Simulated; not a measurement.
# C: zone-centre modes as displacements

A single layer of C with a hexagonal cell, flat. Drawn are two of the zone-centre modes. The arrows give direction and relative size of each atom's displacement. Modes computed with PBEsol+D3(BJ) by linear response.

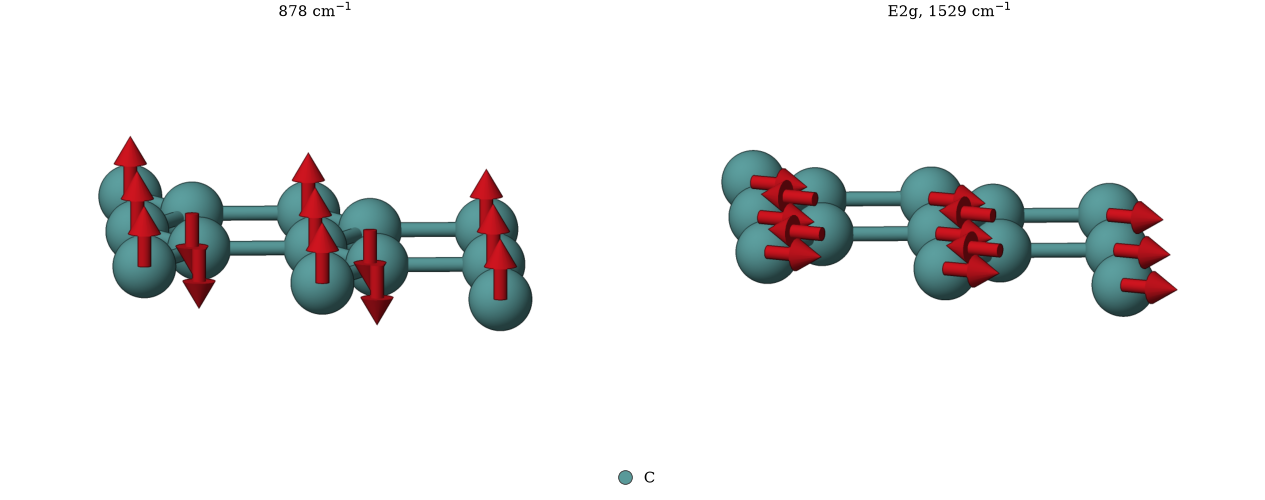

- The mode at 878 cm⁻¹.
- The E2g mode at 1529 cm⁻¹ is twofold, so the motion can also point elsewhere.

Run time: 4.8 s on 8 threads of Intel Xeon Platinum 8375C at 2.90GHz (Ice Lake), shared host (DFPT phonons, PBEsol+D3(BJ), C, 2 atoms, k-mesh 18×18×1, cutoff 420 eV).
